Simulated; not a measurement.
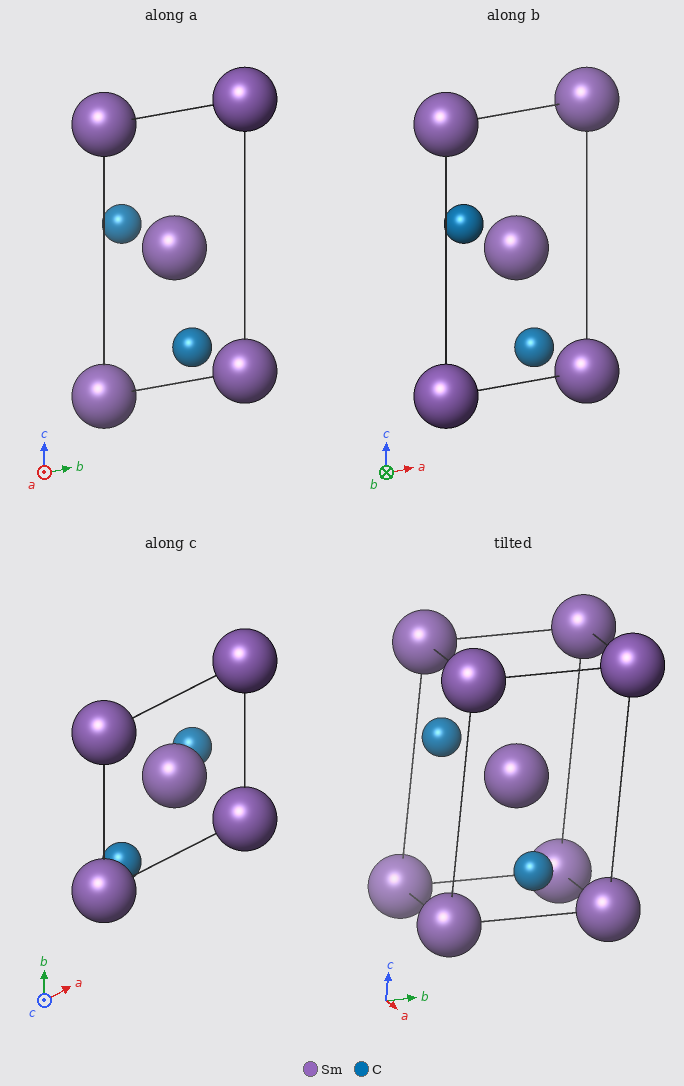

We look at a spheres-only model of the crystal along the a axis, along the b axis, along the c axis and slightly off an axis. The edges of the unit cell are marked.

Lattice parameters: a = 4.0753 Å, b = 4.0753 Å, c = 7.0073 Å, α = 73.095°, β = 73.095°, γ = 60.000°.

Convert the drawing into a CIF in P1 with every atom of the cell, with free fractional coordinates to two decimals.

```cif
data_structure
_symmetry_space_group_name_H-M 'P 1'
_symmetry_Int_Tables_number 1
_cell_length_a 4.0753
_cell_length_b 4.0753
_cell_length_c 7.0073
_cell_angle_alpha 73.095
_cell_angle_beta 73.095
_cell_angle_gamma 60.000
_cell_volume 94.93
loop_
_atom_site_label
_atom_site_type_symbol
_atom_site_fract_x
_atom_site_fract_y
_atom_site_fract_z
_atom_site_occupancy
Sm1 Sm 0.00 0.00 0.00 1
C1 C 0.63 0.63 0.12 1
Sm2 Sm 0.50 0.50 0.50 1
C2 C 0.13 0.13 0.62 1
```

The initial geometry was a structure type filled with these elements by a generator (whether the compound takes this form wasn't checked). It was relaxed at fixed volume with DFT PBE+U, scalar-relativistic, plane waves, PAW.

At this level of theory the run's own cell isn't at rest (stretched, at -6 GPa), so its distances can differ from those at equilibrium, the more so the softer the solid.

The PBE+U fixed-volume relaxation behind this (4 atoms in its input) needed 1.8 min (wall time) on 2 threads of Arm Neoverse V1, with a peak memory of 0.67 GiB. Launch command: `dft run input.yaml --threads 2 --pin off --max-ram 2662MiB --backend cpu --events-out ev --progress --plain --runs-dir out`. The host was shared with other jobs. The program was a development build.
